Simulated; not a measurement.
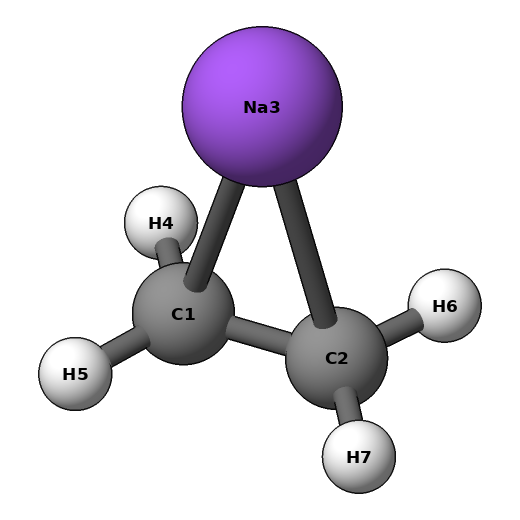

The questions are on Mulliken charges. The species has charge +1 and is a spin singlet. The geometry was computed by an optimisation with PBE0-D4/def2-TZVP. No frequency run is at hand to confirm it as a minimum. Method: RKS PBE0-D4/def2-TZVP.

List the Mulliken charges.

| atom | value (e) |
| --- | --- |
| C1 | −0.32 |
| C2 | −0.32 |
| Na3 | 0.84 |
| H4 | 0.20 |
| H5 | 0.20 |
| H6 | 0.20 |
| H7 | 0.20 |

Mulliken values depend strongly on the basis set and can even reverse the polarity of a bond.

Run time: the PBE0-D4/def2-TZVP run behind this (7 atoms in its input) needed 4.6 s (wall time) on 2 threads of AMD EPYC 9R45. The host was shared, so the time is rough. The program was a development build.
